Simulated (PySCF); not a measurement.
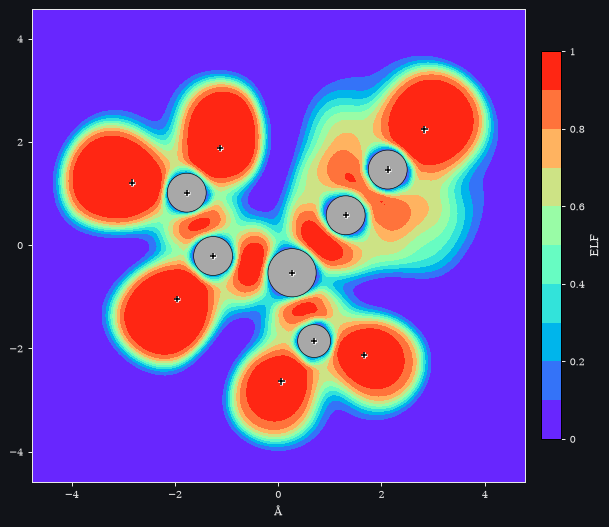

The ELF on a plane through atoms (crosses mark nuclei in the plane; grey discs cover the cores).

The calculation used CAM-B3LYP/def2-SVPD, SCF density, gas phase (PySCF).

Candidates:
A. C4H6BN (SMILES C#CB(N)C=C)
B. C4H7AlCl2S (SMILES C=[C](SCC)[Al]([Cl])[Cl])

### Which system is this?

Candidate A: C4H6BN on the molecular plane, which holds C, B, N and H. C–C (1.20 Å): the ELF peaks at about 0.85 between the atoms: a multiple bond. B–N (1.39 Å): the ELF peaks at about 0.95 between the atoms, as expected for a short, strongly polar bond.

Time and hardware: of two timed runs behind this (TDDFT CAM-B3LYP/def2-SVPD), the shorter took 43 s of wall time and the longer 2.4 min, on one thread of Arm Neoverse N1. Shared hosts.
